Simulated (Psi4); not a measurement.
# C₂HF₂Ge: single-point calculation (part 1 of 2)

C₂HF₂Ge, multiplicity 2, computed with PBE0/def2-TZVP, UKS, dispersion D4 (Psi4 1.11).

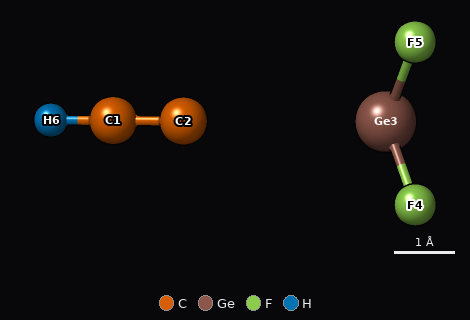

Fig. 1: The structure (ball-and-stick view, seen at an oblique angle; atoms are numbered from 1 in the order of the input). Sticks mark near contacts.

Input (input.inp):
```
memory 1600 MB

molecule {
  0 2
  C     -0.063539     0.793521     3.175628
  C     -0.004839     0.479321     2.013028
  Ge    -0.289600    -0.139700    -1.323100
  F     -0.276600    -1.850600    -1.565100
  F      1.142900     0.424100    -2.108200
  H     -0.086639     1.054821     4.209728
  symmetry c1
}

set {
  basis     def2-TZVP
  reference uks
}

set reference uhf
set stability_analysis follow
set max_attempts 5
energy('scf')
set reference uks
set stability_analysis none
set guess read
set guess_mix false

energy('pbe0-d4')
print_variables()
```

Run on 1 thread of Intel Xeon @ 2.50GHz (Skylake/Cascade Lake), 160 GiB of memory available, shared host.

Launched with:
```bash
psi4 -i input.inp -o input.out -n 1
```

The program's output:
```
Psi4 1.11 release

   => Loading Basis Set <=

    Name: DEF2-TZVP
    Role: ORBITAL
    Keyword: BASIS

         ---------------------------------------------------------
                                   SCF
                              UHF Reference
                        1 Threads,   1525 MiB Core
         ---------------------------------------------------------

  ==> Geometry <==

    Molecular point group: c1
    Full point group: C1

    Geometry (in Angstrom), charge = 0, multiplicity = 2:

       Center              X                  Y                   Z               Mass
    ------------   -----------------  -----------------  -----------------  -----------------
         C           -0.020763212072     0.947552090065     3.913877450754    12.000000000000
         C            0.037936787928     0.633352090065     2.751277450754    12.000000000000
         GE          -0.246824212072     0.014331090065    -0.584850549246    73.921177761000
         F           -0.233824212072    -1.696568909935    -0.826850549246    18.998403162730
         F            1.185675787928     0.578131090065    -1.369950549246    18.998403162730
         H           -0.043863212072     1.208852090065     4.947977450754     1.007825032230

  Running in c1 symmetry.

  Rotational constants: A =      0.19026  B =      0.04086  C =      0.03616 [cm^-1]
  Rotational constants: A =   5703.92590  B =   1225.01390  C =   1084.18914 [MHz]
  Nuclear repulsion =  292.496862798957977

  Charge       = 0
  Multiplicity = 2
  Electrons    = 63
  Nalpha       = 32
  Nbeta        = 31

  ==> Algorithm <==

  SCF Algorithm Type is DF.
  DIIS enabled.
  MOM disabled.
  Fractional occupation disabled.
  Guess Type is SAD.
  Energy threshold   = 1.00e-06
  Density threshold  = 1.00e-06
  Integral threshold = 1.00e-12

  ==> Primary Basis <==

  Basis Set: DEF2-TZVP
    Blend: DEF2-TZVP
    Number of shells: 64
    Number of basis functions: 178
    Number of Cartesian functions: 205
    Spherical Harmonics?: true
    Max angular momentum: 3

   => Loading Basis Set <=

    Name: (DEF2-TZVP AUX)
    Role: JKFIT
    Keyword: DF_BASIS_SCF

  ==> Integral Setup <==

  DFHelper Memory: AOs need 0.126 GiB; user supplied 1.118 GiB.
  SCF_SUBTYPE=INCORE selected. In-core MEM_DF algorithm will be used.
  Using in-core AOs.

  ==> MemDFJK: Density-Fitted J/K Matrices <==

    J tasked:                   Yes
    K tasked:                   Yes
    wK tasked:                   No
    Memory [MiB]:              1144
    Algorithm:                 Core
    Schwarz Cutoff:           1E-12
    Mask sparsity (%):      16.5257
    Fitting Condition:        1E-10

   => Auxiliary Basis Set <=

  Basis Set: (DEF2-TZVP AUX)
    Blend: DEF2-UNIVERSAL-JKFIT
    Number of shells: 166
    Number of basis functions: 588
    Number of Cartesian functions: 755
    Spherical Harmonics?: true
    Max angular momentum: 5

  Minimum eigenvalue in the overlap matrix is 6.7085380493E-05.
  Reciprocal condition number of the overlap matrix is 1.2087993627E-05.
    Using symmetric orthogonalization.

  ==> Pre-Iterations <==

  SCF Guess: Superposition of Atomic Densities via on-the-fly atomic UHF (no occupation information).

   -------------------------
    Irrep   Nso     Nmo
   -------------------------
     A        178     178
   -------------------------
    Total     178     178
   -------------------------

  ==> Iterations <==

                           Total Energy        Delta E     RMS |[F,P]|

   @DF-UHF iter SAD: -2344.87267522284537   -2.34487e+03   0.00000e+00
   @DF-UHF iter   1: -2349.54266030818007   -4.66999e+00   1.45701e-02 ADIIS/DIIS
   @DF-UHF iter   2: -2350.05745478005974   -5.14794e-01   1.16947e-02 ADIIS/DIIS
   @DF-UHF iter   3: -2350.57493591238926   -5.17481e-01   6.01086e-04 ADIIS/DIIS
   @DF-UHF iter   4: -2350.58100539552242   -6.06948e-03   2.13760e-04 ADIIS/DIIS
   @DF-UHF iter   5: -2350.58275231291464   -1.74692e-03   1.40156e-04 ADIIS/DIIS
   @DF-UHF iter   6: -2350.58431581578179   -1.56350e-03   1.20522e-04 ADIIS/DIIS
   @DF-UHF iter   7: -2350.58622780423093   -1.91199e-03   1.08492e-04 ADIIS/DIIS
   @DF-UHF iter   8: -2350.59033819140177   -4.11039e-03   6.55510e-05 DIIS
   @DF-UHF iter   9: -2350.59156578955754   -1.22760e-03   2.41930e-05 DIIS
   @DF-UHF iter  10: -2350.59157487079437   -9.08124e-06   1.01175e-05 DIIS
   @DF-UHF iter  11: -2350.59158723880546   -1.23680e-05   4.89691e-06 DIIS
   @DF-UHF iter  12: -2350.59159034784761   -3.10904e-06   2.64278e-06 DIIS
   @DF-UHF iter  13: -2350.59159161766547   -1.26982e-06   1.76888e-06 DIIS
   @DF-UHF iter  14: -2350.59159207913171   -4.61466e-07   1.29571e-06 DIIS
   @DF-UHF iter  15: -2350.59159252993913   -4.50807e-07   1.01134e-06 DIIS
   @DF-UHF iter  16: -2350.59159277329036   -2.43351e-07   6.98534e-07 DIIS
  Energy and wave function converged.

    Wavefunction stable under totally symmetric rotations.
    Lowest totally symmetric eigenvalue: 0.035085
    Lowest UHF->UHF stability eigenvalues:
       A 0.035085

    Stability analysis over.

  ==> Post-Iterations <==

   @Spin Contamination Metric:   4.147865597E-01
   @S^2 Expected:                7.500000000E-01
   @S^2 Observed:                1.164786560E+00
   @S   Expected:                5.000000000E-01
   @S   Observed:                5.000000000E-01

    Orbital Energies [Eh]
    ---------------------

    Alpha Occupied:

       1A   -405.301029     2A    -52.204253     3A    -46.292002
       4A    -46.290501     5A    -46.290099     6A    -26.277388
       7A    -26.277355     8A    -11.308905     9A    -11.249528
      10A     -7.250631    11A     -5.226300    12A     -5.221856
      13A     -5.219806    14A     -1.713973    15A     -1.710093
      16A     -1.699708    17A     -1.696521    18A     -1.692229
      19A     -1.563070    20A     -1.538683    21A     -1.067875
      22A     -0.765483    23A     -0.750372    24A     -0.680092
      25A     -0.658788    26A     -0.651224    27A     -0.630289
      28A     -0.626027    29A     -0.623594    30A     -0.462562
      31A     -0.462075    32A     -0.422558

    Alpha Virtual:

      33A      0.029972    34A      0.116279    35A      0.127715
      36A      0.163082    37A      0.164447    38A      0.169770
      39A      0.234991    40A      0.306710    41A      0.306716
      42A      0.317716    43A      0.355503    44A      0.360737
      45A      0.376315    46A      0.376751    47A      0.396987
      48A      0.426549    49A      0.461607    50A      0.491964
      51A      0.492953    52A      0.499484    53A      0.541196
      54A      0.578011    55A      0.705138    56A      0.731848
      57A      0.741079    58A      0.748607    59A      0.753040
      60A      0.764971    61A      0.818235    62A      0.862362
      63A      0.864525    64A      0.908104    65A      0.924101
      66A      0.935835    67A      0.962484    68A      1.062621
      69A      1.071645    70A      1.080488    71A      1.085920
      72A      1.108545    73A      1.115446    74A      1.137151
      75A      1.181521    76A      1.183212    77A      1.209700
      78A      1.231595    79A      1.269879    80A      1.301146
      81A      1.303029    82A      1.319273    83A      1.329816
      84A      1.335810    85A      1.427671    86A      1.545390
      87A      1.626192    88A      1.691465    89A      1.705103
      90A      1.707123    91A      1.839016    92A      1.874540
      93A      1.875546    94A      2.190743    95A      2.272000
      96A      2.296890    97A      2.300936    98A      2.337550
      99A      2.384435   100A      2.430808   101A      2.440636
     102A      2.623706   103A      2.627878   104A      2.646075
     105A      2.709755   106A      2.758340   107A      2.759423
     108A      2.791796   109A      2.793643   110A      2.793955
     111A      2.826194   112A      2.905216   113A      2.921305
     114A      2.935292   115A      2.971353   116A      2.982612
     117A      2.995348   118A      3.065523   119A      3.120319
     120A      3.144496   121A      3.212845   122A      3.212854
     123A      3.282544   124A      3.282589   125A      3.323100
     126A      3.325500   127A      3.389430   128A      3.389481
     129A      3.497298   130A      3.750106   131A      3.750788
     132A      3.770446   133A      3.802987   134A      3.899270
     135A      3.899332   136A      3.941179   137A      3.996781
     138A      4.035389   139A      4.036108   140A      4.233582
     141A      4.405661   142A      4.450510   143A      4.451466
     144A      4.526004   145A      4.946777   146A      4.948152
     147A      4.980894   148A      5.364841   149A      5.601354
     150A      6.101702   151A      7.390330   152A      7.392437
     153A      7.406278   154A      7.407543   155A      7.407970
     156A      7.409939   157A      7.411132   158A      7.427102
     159A      7.434980   160A      7.449080   161A      7.449932
     162A      7.462786   163A      7.501148   164A      7.505046
     165A      8.886969   166A      8.900870   167A      8.917933
     168A      8.936567   169A      9.113250   170A      9.143377
     171A      9.157135   172A      9.208730   173A      9.467980
     174A      9.509068   175A     22.828510   176A     23.660955
     177A     58.678686   178A     58.741730

    Beta Occupied:

       1A   -405.300871     2A    -52.204085     3A    -46.291958
       4A    -46.290457     5A    -46.290000     6A    -26.277173
       7A    -26.277140     8A    -11.266732     9A    -11.253692
      10A     -7.250156    11A     -5.226125    12A     -5.221750
      13A     -5.219466    14A     -1.713811    15A     -1.709973
      16A     -1.699609    17A     -1.696336    18A     -1.692063
      19A     -1.562483    20A     -1.538093    21A     -1.033096
      22A     -0.763609    23A     -0.736330    24A     -0.678799
      25A     -0.658284    26A     -0.650067    27A     -0.629801
      28A     -0.623370    29A     -0.437468    30A     -0.437026
      31A     -0.422744

    Beta Virtual:

      32A     -0.018477    33A      0.069753    34A      0.117282
      35A      0.131059    36A      0.162500    37A      0.197201
      38A      0.199975    39A      0.251194    40A      0.316708
      41A      0.317234    42A      0.333599    43A      0.351068
      44A      0.372184    45A      0.374167    46A      0.385689
      47A      0.398671    48A      0.424676    49A      0.471653
      50A      0.484254    51A      0.513999    52A      0.515966
      53A      0.557846    54A      0.587899    55A      0.713413
      56A      0.737038    57A      0.752189    58A      0.753169
      59A      0.756573    60A      0.764630    61A      0.819667
      62A      0.864074    63A      0.865944    64A      0.913641
      65A      0.948355    66A      0.963580    67A      1.011955
      68A      1.070293    69A      1.074116    70A      1.086041
      71A      1.088635    72A      1.114479    73A      1.119687
      74A      1.154882    75A      1.182102    76A      1.186158
      77A      1.214422    78A      1.233842    79A      1.274436
      80A      1.307674    81A      1.315276    82A      1.329404
      83A      1.339443    84A      1.359009    85A      1.461246
      86A      1.545978    87A      1.630576    88A      1.696179
      89A      1.704535    90A      1.707398    91A      1.859802
      92A      1.893402    93A      1.893979    94A      2.238616
      95A      2.272156    96A      2.301012    97A      2.306742
      98A      2.340704    99A      2.384780   100A      2.435330
     101A      2.446855   102A      2.624314   103A      2.628615
     104A      2.646620   105A      2.710200   106A      2.766124
     107A      2.767393   108A      2.793490   109A      2.800050
     110A      2.800122   111A      2.826737   112A      2.913201
     113A      2.939649   114A      2.951403   115A      2.976030
     116A      2.989680   117A      3.000687   118A      3.067701
     119A      3.134129   120A      3.145100   121A      3.220869
     122A      3.220878   123A      3.305668   124A      3.305673
     125A      3.361500   126A      3.363998   127A      3.402712
     128A      3.402722   129A      3.561235   130A      3.751096
     131A      3.751263   132A      3.769928   133A      3.803326
     134A      3.910854   135A      3.910898   136A      3.941664
     137A      3.997677   138A      4.059486   139A      4.059680
     140A      4.236555   141A      4.406470   142A      4.451857
     143A      4.467296   144A      4.526780   145A      4.961422
     146A      4.962732   147A      5.005934   148A      5.365176
     149A      5.607613   150A      6.102062   151A      7.390457
     152A      7.392555   153A      7.406416   154A      7.407612
     155A      7.408031   156A      7.410009   157A      7.411191
     158A      7.427246   159A      7.435199   160A      7.449259
     161A      7.450132   162A      7.462985   163A      7.501364
     164A      7.505248   165A      8.887134   166A      8.901006
     167A      8.918054   168A      8.936804   169A      9.113656
     170A      9.143751   171A      9.157517   172A      9.209011
     173A      9.468404   174A      9.509468   175A     22.843612
     176A     23.679397   177A     58.678809   178A     58.741853

    Final Occupation by Irrep:
              A
    DOCC [    31 ]
    SOCC [     1 ]
    NA   [    32 ]
    NB   [    31 ]

  @DF-UHF Final Energy: -2350.59159277329036

   => Energetics <=

    Nuclear Repulsion Energy =            292.4968627989579772
    One-Electron Energy =               -3859.2999828790507308
    Two-Electron Energy =                1216.2115273068025090
    Total Energy =                      -2350.5915927732903583

  UHF NO Occupations:
  HONO-2 :   30  A 1.9027378
  HONO-1 :   31  A 1.9026085
  HONO-0 :   32  A 1.0000000
  LUNO+0 :   33  A 0.0973915
  LUNO+1 :   34  A 0.0972622
  LUNO+2 :   35  A 0.0187609
  LUNO+3 :   36  A 0.0030130

Computation Completed

Properties will be evaluated at   0.000000,   0.000000,   0.000000 [a0]

Properties computed using the SCF density matrix

 Multipole Moments:

 ------------------------------------------------------------------------------------
     Multipole            Electronic (a.u.)      Nuclear  (a.u.)        Total (a.u.)
 ------------------------------------------------------------------------------------

 L = 1.  Multiply by 2.5417464519 to convert [e a0] to [Debye]
 Dipole X            :         -1.9699733            1.3747146           -0.5952587
 Dipole Y            :         -1.5134822            2.0540032            0.5405209
 Dipole Z            :        -11.4839805           12.1934189            0.7094384
 Magnitude           :                                                    1.0722866

 ------------------------------------------------------------------------------------

	total time  =         10 seconds =       0.17 minutes

   => Loading Basis Set <=

    Name: DEF2-TZVP
    Role: ORBITAL
    Keyword: BASIS

   => PBE0-D4(BJ,EEQ)ATM: Empirical Dispersion <=

        a1 =       0.400856
        a2 =       5.029288
       alp =      16.000000
        s6 =       1.000000
        s8 =       1.200655
        s9 =       1.000000
        ga =       3.000000
        gc =       2.000000
        wf =       6.000000

         ---------------------------------------------------------
                                   SCF
                              UKS Reference
                        1 Threads,   1525 MiB Core
         ---------------------------------------------------------

  ==> Geometry <==

    Molecular point group: c1
    Full point group: C1

    Geometry (in Angstrom), charge = 0, multiplicity = 2:

       Center              X                  Y                   Z               Mass
    ------------   -----------------  -----------------  -----------------  -----------------
         C           -0.020763212072     0.947552090065     3.913877450754    12.000000000000
         C            0.037936787928     0.633352090065     2.751277450754    12.000000000000
         GE          -0.246824212072     0.014331090065    -0.584850549246    73.921177761000
         F           -0.233824212072    -1.696568909935    -0.826850549246    18.998403162730
         F            1.185675787928     0.578131090065    -1.369950549246    18.998403162730
         H           -0.043863212072     1.208852090065     4.947977450754     1.007825032230

  Running in c1 symmetry.
```

Timing: the Psi4 run behind this (6 atoms in its input) needed 30 s of wall time on one thread of Intel Xeon Platinum 8259CL (Skylake/Cascade Lake). The machine was shared with other jobs.
